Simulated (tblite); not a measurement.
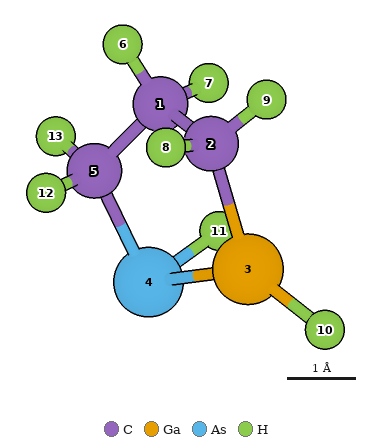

Figure 1. The structure (ball-and-stick view, seen at a tilt; atoms are numbered from 1 in the order of the input). Sticks mark near contacts.

**Run report: C3H8AsGa, relaxed scan**

The run: relaxed scan of C3H8AsGa, SMILES C1[CH2][GaH][AsH]C1. Method and program: GFN2-xTB relaxed scan under a harmonic restraint, gas phase (tblite 0.8.0).

### The input
```
{"job": {"xc": "GFN2-xTB", "basis": "xTB", "coordinate": [["t", [10, 2, 4, 3], 0.3333333333333333], ["t", [2, 4, 10, 3], 0.3333333333333333], ["t", [4, 10, 2, 3], 0.3333333333333333]], "kind": "drive"}, "charge": 0, "multiplicity": 1}
C     -0.873743    -0.343670    -0.433955
C     -0.666510     1.154388    -0.187986
Ga     1.357954     1.278318     0.212388
As     1.844430    -1.080788     0.654405
C     -0.161021    -1.220617     0.605565
H     -1.939935    -0.595616    -0.413663
H     -0.497798    -0.605344    -1.431289
H     -1.278301     1.474076     0.667111
H     -1.011316     1.731321    -1.053524
H      2.177474     2.691067     0.172151
H      1.999925    -1.253738    -0.850230
H     -0.523261    -0.961518     1.608052
H     -0.432286    -2.267392     0.433247
```

The first line tells a small driver script what to run in tblite; the rest is the geometry in Å.

Run on 1 CPU thread, shared host.

Command:
```bash
OMP_NUM_THREADS=1 python <driver script> task.json out
```

### Log
```
point  coordinate     E/eV
  0     47.400     -381.49143
  1     34.400     -380.90819
  2     17.600     -380.24425
  3      0.100     -379.99684
  4    -18.200     -380.26233
  5    -34.100     -380.90982
  6    -46.900     -381.45270
  7    -56.200     -381.64191
```

### Results in brief

| quantity | value |
| --- | --- |
| outcome | converged |
| wall time | 3.8 s |
| peak memory | 0.19 GiB |

Hardware: one thread of AMD EPYC. The machine was shared with other jobs.
